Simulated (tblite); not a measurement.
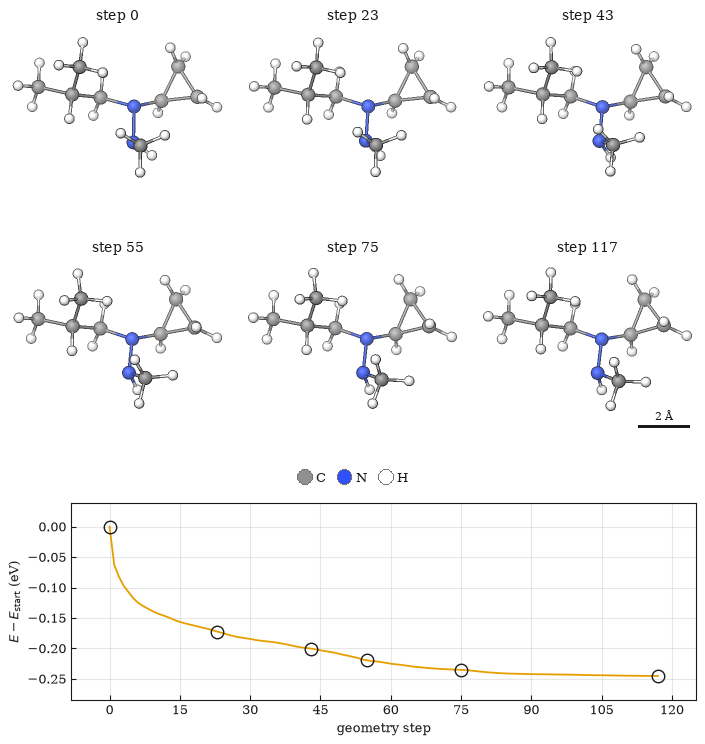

Frames of a relaxation of C$_{8}$H$_{18}$N$_{2}$, marked on the history of the run. Style: ball-and-stick. Shown from a free direction.

The calculation used tblite, GFN2-xTB geometry optimisation, gas phase. 

> What happens along the run?

The largest move after the best rigid fit is that of an H atom, 0.97 Å. Largest moves by element: H 0.97 Å, C 0.39 Å, N 0.27 Å. Some distances before and after: N–N 1.465 → 1.416 Å, C–N 1.476 → 1.435 Å, C–N 1.482 → 1.457 Å, C–H 1.081 → 1.097 Å. Bond angles that change, for instance: N–N–C 108.6° → 113.4°, C–N–N 108.5° → 113.1°, N–C–C 114.7° → 110.5°. Groups turn about N–N by about 35°. Over 117 geometry steps the energy falls by 0.245 eV. From step 0 to 23: an H atom moves most (0.26 Å), energy −0.172 eV. From step 23 to 43: H atoms move most (0.24 Å), energy −0.028 eV. From step 43 to 55: an H atom moves most (0.30 Å), energy −0.019 eV. From step 55 to 75: an H atom moves most (0.28 Å), energy −0.016 eV. From step 75 to 117: an H atom moves most (0.20 Å), energy −0.010 eV.

```json
{"step": "0", "E − E(0), eV": "0.0000"}
{"step": "1", "E − E(0), eV": "-0.0626"}
{"step": "2", "E − E(0), eV": "-0.0822"}
{"step": "3", "E − E(0), eV": "-0.0971"}
{"step": "4", "E − E(0), eV": "-0.1071"}
{"step": "5", "E − E(0), eV": "-0.1170"}
{"step": "6", "E − E(0), eV": "-0.1245"}
{"step": "7", "E − E(0), eV": "-0.1298"}
{"step": "8", "E − E(0), eV": "-0.1340"}
{"step": "9", "E − E(0), eV": "-0.1382"}
{"step": "10", "E − E(0), eV": "-0.1418"}
{"step": "16", "E − E(0), eV": "-0.1587"}
{"step": "21", "E − E(0), eV": "-0.1681"}
{"step": "27", "E − E(0), eV": "-0.1807"}
{"step": "33", "E − E(0), eV": "-0.1880"}
{"step": "38", "E − E(0), eV": "-0.1938"}
{"step": "44", "E − E(0), eV": "-0.2017"}
{"step": "49", "E − E(0), eV": "-0.2088"}
{"step": "55", "E − E(0), eV": "-0.2195"}
{"step": "61", "E − E(0), eV": "-0.2260"}
{"step": "66", "E − E(0), eV": "-0.2309"}
{"step": "72", "E − E(0), eV": "-0.2343"}
{"step": "78", "E − E(0), eV": "-0.2372"}
{"step": "83", "E − E(0), eV": "-0.2406"}
{"step": "89", "E − E(0), eV": "-0.2421"}
{"step": "94", "E − E(0), eV": "-0.2427"}
{"step": "100", "E − E(0), eV": "-0.2435"}
{"step": "106", "E − E(0), eV": "-0.2443"}
{"step": "111", "E − E(0), eV": "-0.2449"}
{"step": "117", "E − E(0), eV": "-0.2453"}
```

Time and hardware: the GFN2-xTB geometry optimisation behind this (28 atoms in its input) took 0.96 s of wall time on one thread of Arm Neoverse V2, with a peak memory of 0.18 GiB. The host was shared with other jobs.
